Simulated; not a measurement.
## Molecular dynamics, with input and output: SnH₄O₂ (part 1 of 3)

System: SnH₄O₂.
Method: RKS PBE0-D4/def2-SVP.

It belongs to a series of runs on one base structure; here: dynamics from the start. Figures and captions count atoms from 1; the log counts them from 0 in places.

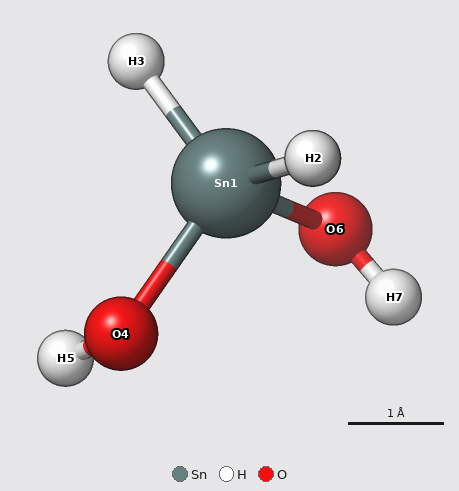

**Figure 1.** The starting structure (ball-and-stick view, seen at a tilt; atoms are numbered from 1 in the order of the input). Sticks mark near contacts. Bond lengths as drawn: H–O 0.96 Å, H–Sn 1.71 Å and O–Sn 1.98 Å.

Input:
```yaml
crystal:
  periodic: [false, false, false]
  atoms:
    - { symbol: Sn, position_ang: [0.016037, -0.030233, 0.123784] }
    - { symbol: H, position_ang: [0.144937, 0.05151, 1.823921] }
    - { symbol: H, position_ang: [1.44106, 0.097336, -0.807393] }
    - { symbol: O, position_ang: [-1.278576, 1.412164, -0.300644] }
    - { symbol: H, position_ang: [-1.441442, 1.49087, -1.247665] }
    - { symbol: O, position_ang: [-0.764286, -1.752333, -0.478045] }
    - { symbol: H, position_ang: [-1.58213, -1.965714, -0.014157] }
basis:
  gaussian: { orbitals: def2-SVP }
hamiltonian:
  xc: pbe0
  dispersion: d4
md:
  timestep: 0.25
  n_steps: 100
  ensemble: nve_milne
  temperature: 300.0
  initial_velocities: maxwell_boltzmann
  seed: 86812
  masses: [{ species: H, mass: 2.014 }]
```

Launch command:
```bash
dft run input.yaml --threads 1 --pin off --max-ram 2048MiB --backend cpu --events-out ev --progress --plain --runs-dir out
```

What the program printed:
```
Engine: dft, aarch64-unknown-linux-gnu
Functional definition: PBE0
  parameter a = 0.25
  parameter kappa = 0.804
  parameter beta = 0.06672455060314922
  exchange = (1 - a)*pbe_x(kappa = kappa, mu = beta*pi^2/3) + a*exact_x
  correlation = pbe_c(beta = beta)
865 factors; integrals over basis functions are off by at most 3.7e-4 eV
mean field evaluation 1: about -9974.5172 eV, gradient 6.9e1 eV
mean field evaluation 2: about -9949.1034 eV, gradient 1.3e2 eV
mean field evaluation 4: about -9983.0096 eV, gradient 1.4e0 eV
mean field evaluation 8: about -9983.0468 eV, gradient 1.8e-2 eV
mean field -9983.04679056 eV, -366.8702028009 hartree, gradient 3.1e-5 eV, S^2 0.000000; 0 other end points of the search recorded, 0 dependent functions left out
the calculation of the forces begins
reference -9983.04681885 eV, -366.8702038404 hartree; 21, 21 occupied and 53, 53 virtual orbitals, 865 factors
md step     0: t =     0.00 fs  T =   300.0 K  F+E_penalty+E_count = -9983.13423286 eV  E_kin = 0.193890 eV  conserved = -9982.94034286 eV  (24 SCF iters)
these checks for a lower state are left out or cut short: starts, cluster_reference, orbital_swaps, neighbouring_geometries, increment
865 factors; integrals over basis functions are off by at most 3.8e-4 eV
mean field evaluation 16: about -9983.0464 eV, gradient 3.5e-1 eV
mean field -9983.04658062 eV, -366.8701950859 hartree, gradient 5.3e-6 eV, S^2 0.000000; 0 other end points of the search recorded, 0 dependent functions left out
the calculation of the forces begins
reference -9983.04660891 eV, -366.8701961254 hartree; 21, 21 occupied and 53, 53 virtual orbitals, 865 factors
md step     1: t =     0.25 fs  T =   299.6 K  F+E_penalty+E_count = -9983.13400142 eV  E_kin = 0.193659 eV  conserved = -9982.94034248 eV  (24 SCF iters)
[... from here on the SCF iterations and repeated set-up lines of each step are left out, up to the last step ...]
md step     2: t =     0.50 fs  T =   298.6 K  F+E_penalty+E_count = -9983.13332002 eV  E_kin = 0.192977 eV  conserved = -9982.94034282 eV  (24 SCF iters)
md step     3: t =     0.75 fs  T =   296.9 K  F+E_penalty+E_count = -9983.13220980 eV  E_kin = 0.191867 eV  conserved = -9982.94034305 eV  (24 SCF iters)
md step     4: t =     1.00 fs  T =   294.5 K  F+E_penalty+E_count = -9983.13070534 eV  E_kin = 0.190362 eV  conserved = -9982.94034285 eV  (24 SCF iters)
md step     5: t =     1.25 fs  T =   291.7 K  F+E_penalty+E_count = -9983.12885241 eV  E_kin = 0.188510 eV  conserved = -9982.94034281 eV  (24 SCF iters)
md step     6: t =     1.50 fs  T =   288.4 K  F+E_penalty+E_count = -9983.12670543 eV  E_kin = 0.186362 eV  conserved = -9982.94034304 eV  (24 SCF iters)
md step     7: t =     1.75 fs  T =   284.7 K  F+E_penalty+E_count = -9983.12432458 eV  E_kin = 0.183982 eV  conserved = -9982.94034287 eV  (24 SCF iters)
md step     8: t =     2.00 fs  T =   280.7 K  F+E_penalty+E_count = -9983.12177286 eV  E_kin = 0.181430 eV  conserved = -9982.94034285 eV  (24 SCF iters)
md step     9: t =     2.25 fs  T =   276.6 K  F+E_penalty+E_count = -9983.11911310 eV  E_kin = 0.178770 eV  conserved = -9982.94034296 eV  (23 SCF iters)
md step    10: t =     2.50 fs  T =   272.4 K  F+E_penalty+E_count = -9983.11640524 eV  E_kin = 0.176062 eV  conserved = -9982.94034285 eV  (23 SCF iters)
md step    11: t =     2.75 fs  T =   268.2 K  F+E_penalty+E_count = -9983.11370379 eV  E_kin = 0.173361 eV  conserved = -9982.94034284 eV  (23 SCF iters)
md step    12: t =     3.00 fs  T =   264.1 K  F+E_penalty+E_count = -9983.11105588 eV  E_kin = 0.170713 eV  conserved = -9982.94034286 eV  (23 SCF iters)
md step    13: t =     3.25 fs  T =   260.2 K  F+E_penalty+E_count = -9983.10849981 eV  E_kin = 0.168157 eV  conserved = -9982.94034281 eV  (23 SCF iters)
md step    14: t =     3.50 fs  T =   256.4 K  F+E_penalty+E_count = -9983.10606391 eV  E_kin = 0.165721 eV  conserved = -9982.94034281 eV  (23 SCF iters)
md step    15: t =     3.75 fs  T =   252.9 K  F+E_penalty+E_count = -9983.10376630 eV  E_kin = 0.163423 eV  conserved = -9982.94034281 eV  (23 SCF iters)
md step    16: t =     4.00 fs  T =   249.5 K  F+E_penalty+E_count = -9983.10161499 eV  E_kin = 0.161272 eV  conserved = -9982.94034283 eV  (23 SCF iters)
md step    17: t =     4.25 fs  T =   246.4 K  F+E_penalty+E_count = -9983.09960877 eV  E_kin = 0.159266 eV  conserved = -9982.94034283 eV  (23 SCF iters)
md step    18: t =     4.50 fs  T =   243.5 K  F+E_penalty+E_count = -9983.09773845 eV  E_kin = 0.157396 eV  conserved = -9982.94034275 eV  (23 SCF iters)
md step    19: t =     4.75 fs  T =   240.8 K  F+E_penalty+E_count = -9983.09598849 eV  E_kin = 0.155646 eV  conserved = -9982.94034284 eV  (23 SCF iters)
md step    20: t =     5.00 fs  T =   238.3 K  F+E_penalty+E_count = -9983.09433924 eV  E_kin = 0.153996 eV  conserved = -9982.94034286 eV  (25 SCF iters)
md step    21: t =     5.25 fs  T =   235.8 K  F+E_penalty+E_count = -9983.09276912 eV  E_kin = 0.152426 eV  conserved = -9982.94034271 eV  (23 SCF iters)
md step    22: t =     5.50 fs  T =   233.5 K  F+E_penalty+E_count = -9983.09125703 eV  E_kin = 0.150914 eV  conserved = -9982.94034287 eV  (23 SCF iters)
md step    23: t =     5.75 fs  T =   231.2 K  F+E_penalty+E_count = -9983.08978454 eV  E_kin = 0.149442 eV  conserved = -9982.94034289 eV  (23 SCF iters)
md step    24: t =     6.00 fs  T =   229.0 K  F+E_penalty+E_count = -9983.08833808 eV  E_kin = 0.147995 eV  conserved = -9982.94034270 eV  (23 SCF iters)
md step    25: t =     6.25 fs  T =   226.8 K  F+E_penalty+E_count = -9983.08691041 eV  E_kin = 0.146568 eV  conserved = -9982.94034287 eV  (23 SCF iters)
md step    26: t =     6.50 fs  T =   224.6 K  F+E_penalty+E_count = -9983.08550171 eV  E_kin = 0.145159 eV  conserved = -9982.94034289 eV  (23 SCF iters)
md step    27: t =     6.75 fs  T =   222.5 K  F+E_penalty+E_count = -9983.08411994 eV  E_kin = 0.143777 eV  conserved = -9982.94034269 eV  (23 SCF iters)
md step    28: t =     7.00 fs  T =   220.4 K  F+E_penalty+E_count = -9983.08278041 eV  E_kin = 0.142438 eV  conserved = -9982.94034286 eV  (23 SCF iters)
md step    29: t =     7.25 fs  T =   218.4 K  F+E_penalty+E_count = -9983.08150461 eV  E_kin = 0.141162 eV  conserved = -9982.94034289 eV  (23 SCF iters)
md step    30: t =     7.50 fs  T =   216.6 K  F+E_penalty+E_count = -9983.08031830 eV  E_kin = 0.139976 eV  conserved = -9982.94034270 eV  (23 SCF iters)
md step    31: t =     7.75 fs  T =   214.9 K  F+E_penalty+E_count = -9983.07924900 eV  E_kin = 0.138906 eV  conserved = -9982.94034285 eV  (23 SCF iters)
md step    32: t =     8.00 fs  T =   213.5 K  F+E_penalty+E_count = -9983.07832309 eV  E_kin = 0.137980 eV  conserved = -9982.94034288 eV  (23 SCF iters)
md step    33: t =     8.25 fs  T =   212.3 K  F+E_penalty+E_count = -9983.07756267 eV  E_kin = 0.137220 eV  conserved = -9982.94034274 eV  (23 SCF iters)
md step    34: t =     8.50 fs  T =   211.4 K  F+E_penalty+E_count = -9983.07698271 eV  E_kin = 0.136640 eV  conserved = -9982.94034285 eV  (23 SCF iters)
md step    35: t =     8.75 fs  T =   210.8 K  F+E_penalty+E_count = -9983.07658840 eV  E_kin = 0.136246 eV  conserved = -9982.94034286 eV  (23 SCF iters)
md step    36: t =     9.00 fs  T =   210.5 K  F+E_penalty+E_count = -9983.07637331 eV  E_kin = 0.136031 eV  conserved = -9982.94034278 eV  (23 SCF iters)
md step    37: t =     9.25 fs  T =   210.4 K  F+E_penalty+E_count = -9983.07631843 eV  E_kin = 0.135976 eV  conserved = -9982.94034283 eV  (23 SCF iters)
md step    38: t =     9.50 fs  T =   210.5 K  F+E_penalty+E_count = -9983.07639208 eV  E_kin = 0.136049 eV  conserved = -9982.94034283 eV  (23 SCF iters)
md step    39: t =     9.75 fs  T =   210.8 K  F+E_penalty+E_count = -9983.07655096 eV  E_kin = 0.136208 eV  conserved = -9982.94034280 eV  (23 SCF iters)
md step    40: t =    10.00 fs  T =   211.0 K  F+E_penalty+E_count = -9983.07674229 eV  E_kin = 0.136400 eV  conserved = -9982.94034279 eV  (23 SCF iters)
md step    41: t =    10.25 fs  T =   211.3 K  F+E_penalty+E_count = -9983.07690646 eV  E_kin = 0.136564 eV  conserved = -9982.94034278 eV  (23 SCF iters)
md step    42: t =    10.50 fs  T =   211.4 K  F+E_penalty+E_count = -9983.07698049 eV  E_kin = 0.136638 eV  conserved = -9982.94034280 eV  (25 SCF iters)
md step    43: t =    10.75 fs  T =   211.3 K  F+E_penalty+E_count = -9983.07690180 eV  E_kin = 0.136559 eV  conserved = -9982.94034274 eV  (23 SCF iters)
md step    44: t =    11.00 fs  T =   210.8 K  F+E_penalty+E_count = -9983.07661168 eV  E_kin = 0.136269 eV  conserved = -9982.94034265 eV  (23 SCF iters)
md step    45: t =    11.25 fs  T =   210.0 K  F+E_penalty+E_count = -9983.07605912 eV  E_kin = 0.135716 eV  conserved = -9982.94034271 eV  (23 SCF iters)
md step    46: t =    11.50 fs  T =   208.7 K  F+E_penalty+E_count = -9983.07520315 eV  E_kin = 0.134861 eV  conserved = -9982.94034263 eV  (23 SCF iters)
md step    47: t =    11.75 fs  T =   206.8 K  F+E_penalty+E_count = -9983.07401535 eV  E_kin = 0.133673 eV  conserved = -9982.94034262 eV  (23 SCF iters)
md step    48: t =    12.00 fs  T =   204.5 K  F+E_penalty+E_count = -9983.07248110 eV  E_kin = 0.132138 eV  conserved = -9982.94034270 eV  (23 SCF iters)
md step    49: t =    12.25 fs  T =   201.5 K  F+E_penalty+E_count = -9983.07060007 eV  E_kin = 0.130257 eV  conserved = -9982.94034262 eV  (23 SCF iters)
md step    50: t =    12.50 fs  T =   198.1 K  F+E_penalty+E_count = -9983.06838582 eV  E_kin = 0.128043 eV  conserved = -9982.94034262 eV  (23 SCF iters)
md step    51: t =    12.75 fs  T =   194.2 K  F+E_penalty+E_count = -9983.06586469 eV  E_kin = 0.125522 eV  conserved = -9982.94034269 eV  (23 SCF iters)
md step    52: t =    13.00 fs  T =   189.9 K  F+E_penalty+E_count = -9983.06307404 eV  E_kin = 0.122731 eV  conserved = -9982.94034263 eV  (23 SCF iters)
md step    53: t =    13.25 fs  T =   185.2 K  F+E_penalty+E_count = -9983.06005999 eV  E_kin = 0.119717 eV  conserved = -9982.94034263 eV  (23 SCF iters)
md step    54: t =    13.50 fs  T =   180.3 K  F+E_penalty+E_count = -9983.05687484 eV  E_kin = 0.116532 eV  conserved = -9982.94034267 eV  (23 SCF iters)
md step    55: t =    13.75 fs  T =   175.2 K  F+E_penalty+E_count = -9983.05357439 eV  E_kin = 0.113232 eV  conserved = -9982.94034268 eV  (23 SCF iters)
md step    56: t =    14.00 fs  T =   170.0 K  F+E_penalty+E_count = -9983.05021507 eV  E_kin = 0.109872 eV  conserved = -9982.94034269 eV  (23 SCF iters)
md step    57: t =    14.25 fs  T =   164.8 K  F+E_penalty+E_count = -9983.04685161 eV  E_kin = 0.106509 eV  conserved = -9982.94034268 eV  (23 SCF iters)
md step    58: t =    14.50 fs  T =   159.7 K  F+E_penalty+E_count = -9983.04353453 eV  E_kin = 0.103192 eV  conserved = -9982.94034270 eV  (23 SCF iters)
md step    59: t =    14.75 fs  T =   154.7 K  F+E_penalty+E_count = -9983.04030831 eV  E_kin = 0.099966 eV  conserved = -9982.94034271 eV  (23 SCF iters)
md step    60: t =    15.00 fs  T =   149.9 K  F+E_penalty+E_count = -9983.03720990 eV  E_kin = 0.096867 eV  conserved = -9982.94034265 eV  (23 SCF iters)
md step    61: t =    15.25 fs  T =   145.3 K  F+E_penalty+E_count = -9983.03426767 eV  E_kin = 0.093925 eV  conserved = -9982.94034272 eV  (23 SCF iters)
md step    62: t =    15.50 fs  T =   141.0 K  F+E_penalty+E_count = -9983.03150106 eV  E_kin = 0.091158 eV  conserved = -9982.94034273 eV  (23 SCF iters)
md step    63: t =    15.75 fs  T =   137.1 K  F+E_penalty+E_count = -9983.02892065 eV  E_kin = 0.088578 eV  conserved = -9982.94034261 eV  (23 SCF iters)
md step    64: t =    16.00 fs  T =   133.4 K  F+E_penalty+E_count = -9983.02652871 eV  E_kin = 0.086186 eV  conserved = -9982.94034274 eV  (25 SCF iters)
md step    65: t =    16.25 fs  T =   129.9 K  F+E_penalty+E_count = -9983.02432040 eV  E_kin = 0.083978 eV  conserved = -9982.94034275 eV  (23 SCF iters)
md step    66: t =    16.50 fs  T =   126.8 K  F+E_penalty+E_count = -9983.02228522 eV  E_kin = 0.081943 eV  conserved = -9982.94034257 eV  (23 SCF iters)
md step    67: t =    16.75 fs  T =   123.9 K  F+E_penalty+E_count = -9983.02040886 eV  E_kin = 0.080066 eV  conserved = -9982.94034275 eV  (23 SCF iters)
md step    68: t =    17.00 fs  T =   121.2 K  F+E_penalty+E_count = -9983.01867538 eV  E_kin = 0.078333 eV  conserved = -9982.94034283 eV  (23 SCF iters)
md step    69: t =    17.25 fs  T =   118.7 K  F+E_penalty+E_count = -9983.01706899 eV  E_kin = 0.076726 eV  conserved = -9982.94034263 eV  (23 SCF iters)
md step    70: t =    17.50 fs  T =   116.4 K  F+E_penalty+E_count = -9983.01557666 eV  E_kin = 0.075234 eV  conserved = -9982.94034283 eV  (23 SCF iters)
md step    71: t =    17.75 fs  T =   114.3 K  F+E_penalty+E_count = -9983.01418962 eV  E_kin = 0.073847 eV  conserved = -9982.94034283 eV  (23 SCF iters)
md step    72: t =    18.00 fs  T =   112.3 K  F+E_penalty+E_count = -9983.01290497 eV  E_kin = 0.072562 eV  conserved = -9982.94034262 eV  (23 SCF iters)
md step    73: t =    18.25 fs  T =   110.4 K  F+E_penalty+E_count = -9983.01172660 eV  E_kin = 0.071384 eV  conserved = -9982.94034282 eV  (23 SCF iters)
md step    74: t =    18.50 fs  T =   108.8 K  F+E_penalty+E_count = -9983.01066552 eV  E_kin = 0.070323 eV  conserved = -9982.94034282 eV  (23 SCF iters)
md step    75: t =    18.75 fs  T =   107.4 K  F+E_penalty+E_count = -9983.00973946 eV  E_kin = 0.069397 eV  conserved = -9982.94034263 eV  (23 SCF iters)
md step    76: t =    19.00 fs  T =   106.2 K  F+E_penalty+E_count = -9983.00897177 eV  E_kin = 0.068629 eV  conserved = -9982.94034280 eV  (23 SCF iters)
md step    77: t =    19.25 fs  T =   105.3 K  F+E_penalty+E_count = -9983.00838941 eV  E_kin = 0.068047 eV  conserved = -9982.94034280 eV  (23 SCF iters)
md step    78: t =    19.50 fs  T =   104.7 K  F+E_penalty+E_count = -9983.00802060 eV  E_kin = 0.067678 eV  conserved = -9982.94034267 eV  (23 SCF iters)
md step    79: t =    19.75 fs  T =   104.5 K  F+E_penalty+E_count = -9983.00789195 eV  E_kin = 0.067549 eV  conserved = -9982.94034279 eV  (23 SCF iters)
md step    80: t =    20.00 fs  T =   104.7 K  F+E_penalty+E_count = -9983.00802528 eV  E_kin = 0.067682 eV  conserved = -9982.94034279 eV  (23 SCF iters)
md step    81: t =    20.25 fs  T =   105.4 K  F+E_penalty+E_count = -9983.00843468 eV  E_kin = 0.068092 eV  conserved = -9982.94034273 eV  (23 SCF iters)
md step    82: t =    20.50 fs  T =   106.4 K  F+E_penalty+E_count = -9983.00912388 eV  E_kin = 0.068781 eV  conserved = -9982.94034269 eV  (23 SCF iters)
md step    83: t =    20.75 fs  T =   107.9 K  F+E_penalty+E_count = -9983.01008450 eV  E_kin = 0.069742 eV  conserved = -9982.94034271 eV  (23 SCF iters)
md step    84: t =    21.00 fs  T =   109.8 K  F+E_penalty+E_count = -9983.01129437 eV  E_kin = 0.070952 eV  conserved = -9982.94034272 eV  (23 SCF iters)
md step    85: t =    21.25 fs  T =   112.0 K  F+E_penalty+E_count = -9983.01271801 eV  E_kin = 0.072375 eV  conserved = -9982.94034268 eV  (23 SCF iters)
md step    86: t =    21.50 fs  T =   114.4 K  F+E_penalty+E_count = -9983.01430726 eV  E_kin = 0.073965 eV  conserved = -9982.94034269 eV  (25 SCF iters)
md step    87: t =    21.75 fs  T =   117.1 K  F+E_penalty+E_count = -9983.01600330 eV  E_kin = 0.075661 eV  conserved = -9982.94034276 eV  (23 SCF iters)
md step    88: t =    22.00 fs  T =   119.8 K  F+E_penalty+E_count = -9983.01773962 eV  E_kin = 0.077397 eV  conserved = -9982.94034265 eV  (23 SCF iters)
md step    89: t =    22.25 fs  T =   122.4 K  F+E_penalty+E_count = -9983.01944531 eV  E_kin = 0.079103 eV  conserved = -9982.94034264 eV  (23 SCF iters)
md step    90: t =    22.50 fs  T =   124.9 K  F+E_penalty+E_count = -9983.02104901 eV  E_kin = 0.080706 eV  conserved = -9982.94034278 eV  (23 SCF iters)
md step    91: t =    22.75 fs  T =   127.1 K  F+E_penalty+E_count = -9983.02248288 eV  E_kin = 0.082140 eV  conserved = -9982.94034260 eV  (23 SCF iters)
md step    92: t =    23.00 fs  T =   129.0 K  F+E_penalty+E_count = -9983.02368612 eV  E_kin = 0.083344 eV  conserved = -9982.94034260 eV  (23 SCF iters)
md step    93: t =    23.25 fs  T =   130.4 K  F+E_penalty+E_count = -9983.02460827 eV  E_kin = 0.084265 eV  conserved = -9982.94034278 eV  (23 SCF iters)
md step    94: t =    23.50 fs  T =   131.3 K  F+E_penalty+E_count = -9983.02521167 eV  E_kin = 0.084869 eV  conserved = -9982.94034258 eV  (23 SCF iters)
md step    95: t =    23.75 fs  T =   131.7 K  F+E_penalty+E_count = -9983.02547305 eV  E_kin = 0.085130 eV  conserved = -9982.94034258 eV  (23 SCF iters)
md step    96: t =    24.00 fs  T =   131.6 K  F+E_penalty+E_count = -9983.02538429 eV  E_kin = 0.085042 eV  conserved = -9982.94034277 eV  (23 SCF iters)
md step    97: t =    24.25 fs  T =   130.9 K  F+E_penalty+E_count = -9983.02495227 eV  E_kin = 0.084610 eV  conserved = -9982.94034257 eV  (23 SCF iters)
md step    98: t =    24.50 fs  T =   129.7 K  F+E_penalty+E_count = -9983.02419797 eV  E_kin = 0.083855 eV  conserved = -9982.94034264 eV  (23 SCF iters)
md step    99: t =    24.75 fs  T =   128.1 K  F+E_penalty+E_count = -9983.02315444 eV  E_kin = 0.082812 eV  conserved = -9982.94034283 eV  (23 SCF iters)
these checks for a lower state are left out or cut short: starts, cluster_reference, orbital_swaps, neighbouring_geometries, increment
865 factors; integrals over basis functions are off by at most 3.9e-4 eV
mean field evaluation 672: about -9982.9356 eV, gradient 1.6e-4 eV
mean field -9982.93560018 eV, -366.8661166298 hartree, gradient 9.7e-6 eV, S^2 0.000000; 0 other end points of the search recorded, 0 dependent functions left out
the calculation of the forces begins
reference -9982.93562833 eV, -366.8661176642 hartree; 21, 21 occupied and 53, 53 virtual orbitals, 865 factors
865 factors; integrals over basis functions are off by at most 3.9e-4 eV
mean field -9982.93560018 eV, -366.8661166298 hartree, gradient 9.7e-6 eV, S^2 0.000000; 1 other end points of the search recorded, 0 dependent functions left out
the calculation of the forces begins
reference -9982.93562833 eV, -366.8661176642 hartree; 21, 21 occupied and 53, 53 virtual orbitals, 865 factors
md step   100: t =    25.00 fs  T =   126.1 K  F+E_penalty+E_count = -9983.02186500 eV  E_kin = 0.081522 eV  conserved = -9982.94034265 eV  (25 SCF iters)
```

Timing: the PBE0-D4/def2-SVP dynamics run behind this (7 atoms in its input) took 4.1 min of wall time on one thread of Arm Neoverse V2, with a peak memory of 0.17 GiB. The host was shared with other jobs. The program was a development build.
